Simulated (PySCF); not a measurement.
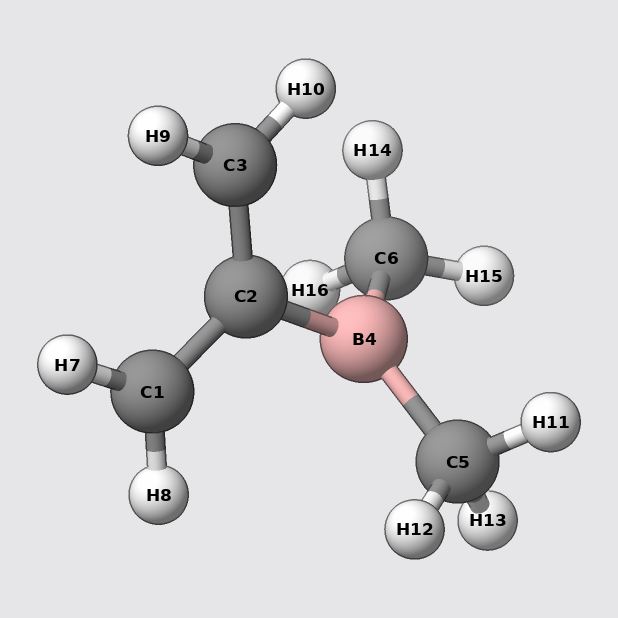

State: neutral, doublet. The geometry was computed by an optimisation with GFN2-xTB. No frequency run is at hand to confirm it as a minimum. Level of theory: UKS B3LYP, pcH-1 on B C H, non-relativistic (PySCF 2.14.0).

Give the isotropic hyperfine couplings (Fermi-contact term alone) of C1, C2, C3, B4, C5, C6, H7, H8, H9, H10, H11, H12, H13, H14, H15, H16.

```csv
atom,isotope,a_iso (MHz)
C1,13C,56.5
C2,13C,−43.5
C3,13C,56.2
B4,11B,4.7
C5,13C,−3.5
C6,13C,−3.6
H7,1H,−40.7
H8,1H,−42.6
H9,1H,−40.5
H10,1H,−42.3
H11,1H,−0.4
H12,1H,1.1
H13,1H,−2.9
H14,1H,0.5
H15,1H,−1.4
H16,1H,−1.4
```

The geometry is semi-empirical. Around B such bond lengths and angles can be off by a tenth of an ångström or more and by several degrees, and values that hang on the shape move with them.

Time and hardware: the PySCF run behind this (16 atoms in its input) took 22 s (wall time) on one thread of AMD EPYC 9B45, with a peak memory of 0.92 GiB. The host was shared, so the time is rough.
